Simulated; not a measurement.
# 1T-TaSeTe monolayer: dipole of the cell against applied field, fitted and tested on a withheld row

System: 1T-TaSeTe monolayer, 1 Te, 1 Ta and 1 Se in the cell. Cell as run: a = 3.550, b = 3.550, c = 21.498 Å, angles 90.0, 90.0, 120.0°, 3 atoms. From the study “1T-TaSeTe monolayer in a perpendicular field”.

Method: plane-wave DFT, PBE-D3(BJ), built-in PAW; response to a field along the normal, atoms held. The program's warnings: xc potential rough in thin density. There is no gap over 0.03 eV, with or without the field. The first relaxation ran with spin and lost its moment, and the later runs have none; other magnetic states were not tried. Spin-orbit coupling is left out, which matters for the bands of elements this heavy.

The table, with one value held back:

```tsv
applied field (V/Å)	dipole of the cell (e·Å)
-0.2	-0.1009
-0.1	?
0	-0.0294
0.1	0.0064
0.2	0.0422
0.35	0.0960
```

Q: What dipole of the cell should the row at applied field = -0.1 V/Å hold? Fit a suitable law to the other rows.

**Law.** In a weak field the induced dipole is proportional to the field, so the points should lie on a straight line whose intercept is the permanent dipole. In symbols, p = c0 + c1 F, with dipole of the cell in e·Å.

**Fit.** Least squares on 5 rows: the means are 0.09 for F and 0.00286 for the value; the sums about the means are Sxx = 0.172 and Sxy = 0.061573. So c1 = Sxy/Sxx = 0.357983 and c0 = 0.00286 − c1 × 0.09 = -0.029358.

```tsv
applied field (V/Å)	computed	fit	computed − fit
-0.2	-0.1009	-0.10095	0.00005
0	-0.0294	-0.02936	-0.00004
0.1	0.0064	0.00644	-0.00004
0.2	0.0422	0.04224	-0.00004
0.35	0.0960	0.09594	0.00006
```

The slope, 0.358 e Å²/V, is the response of the cell; times 14.40 eV Å it is a polarisability volume α of 5.15 Å³. Over the cell's area of 10.92 Å², 4πα/A = 5.93 Å, which in a slab model is d (1 − 1/ε).

**Prediction.** At applied field = -0.1 V/Å the law predicts -0.06516 e·Å. The computed value is -0.0651 e·Å, within one unit of its last digit of the prediction. The row lies between fitted rows, so this is an interpolation. The miss is of the size of the rounding of the printed values.

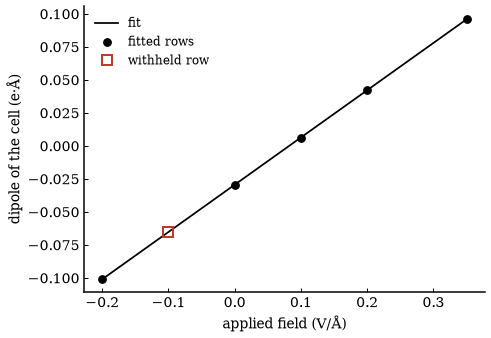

The rows, the fitted law and the withheld row.

Measured cost of this study's runs, whether or not they are used above (PBE-D3(BJ), TaTeSe, 3 atoms, k-mesh 12×12×1, cutoff 420 eV), all on 4 threads of Arm Neoverse V2, shared host:

| run | runs | wall time |
| --- | --- | --- |
| SCF, bands and DOS | 2 | 9.9 to 10 s each |
| SCF and bands | 4 | 5.5 to 5.6 s each |

[Logs are printed without paths, hosts, clocks, repeated set-up lines and the standing remarks that a program may print on its own settings, such as how far it seeks lower states.]

[Hosts, paths, dates, database ids (printed as entryN), source tags and the programs' standing remarks are cut or masked in the printed files.]

[Maps of the electrostatic potential energy from the program leave out the sawtooth potential of an applied field or a dipole correction, so their vacuum need not be flat; planar profiles and work functions include it.]
